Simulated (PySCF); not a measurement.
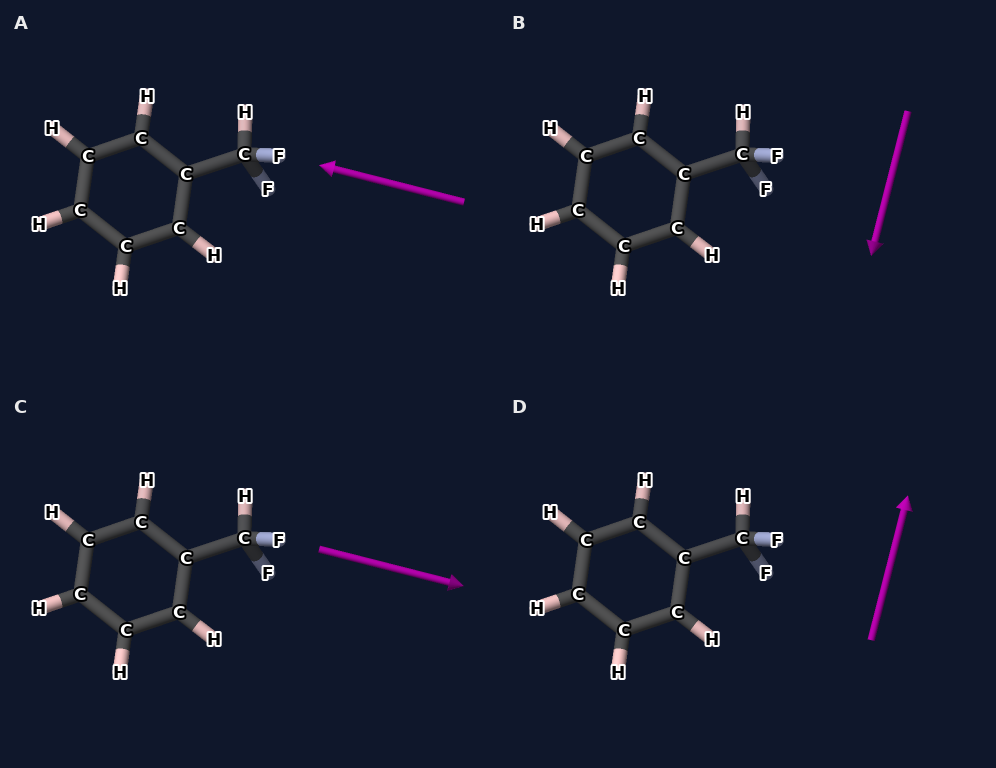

The same molecule four times, each with an arrow. The geometry was computed by an optimisation with GFN2-xTB. No frequency run is at hand to confirm it as a minimum. Level of theory: PBE0/pcSseg-1, gas phase (PySCF 2.14.0).

### Which arrow points along the dipole moment, from the negative to the positive end?

A. The dipole moment is 2.45 D.

The PBE0/pcSseg-1 NMR shielding run behind this (15 atoms in its input) took 25 s of wall time on one thread (processor not recorded).
